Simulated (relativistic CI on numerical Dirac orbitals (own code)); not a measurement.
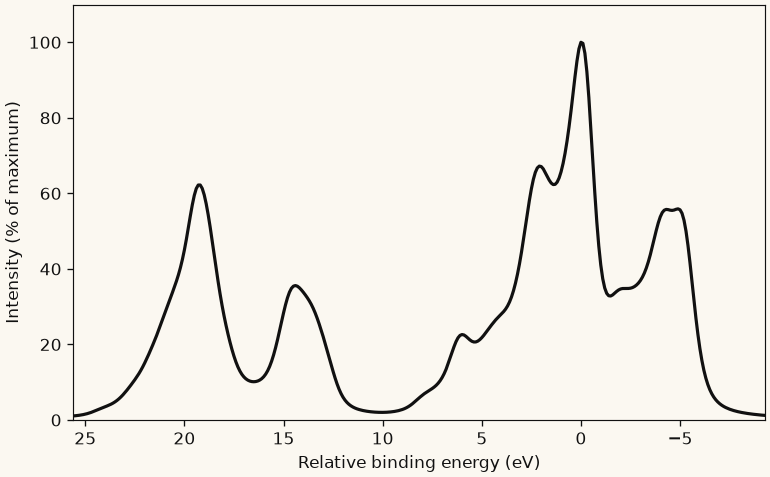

2p photoemission of nominal Ni³⁺ (d⁷) with Δ = 2.9, U_dd = 7.5, U_pd = 8.4, 10Dq = 1.5 (ligand 0.7), V(eg) = 1.2, V(t2g) = −0.62 eV, final-state hopping scaled by 1. Charge-transfer multiplet model of a cubic metal–ligand cluster, up to 3 ligand holes (L), atomic integrals computed for Dirac–Coulomb–Breit ions and scaled by 0.7, 300 K, Voigt broadening (Lorentzian 0.6 eV, Gaussian 0.8 eV). Energies are counted from the highest peak in the lower part of the range.

What does the figure show?

Answer. The main maxima lie at −4.9 eV (56), 0.0 eV (100), 2.1 eV (67), 6.0 eV (23), 14.4 eV (36) and 19.2 eV (62), heights in % of the largest. The features below about 10 eV belong to the 2p₃/₂ hole, those above mostly to the 2p₁/₂ hole. The ground state is 89 % d⁷ and 11 % d⁸L, with 7.11 d electrons and S = 1.49.
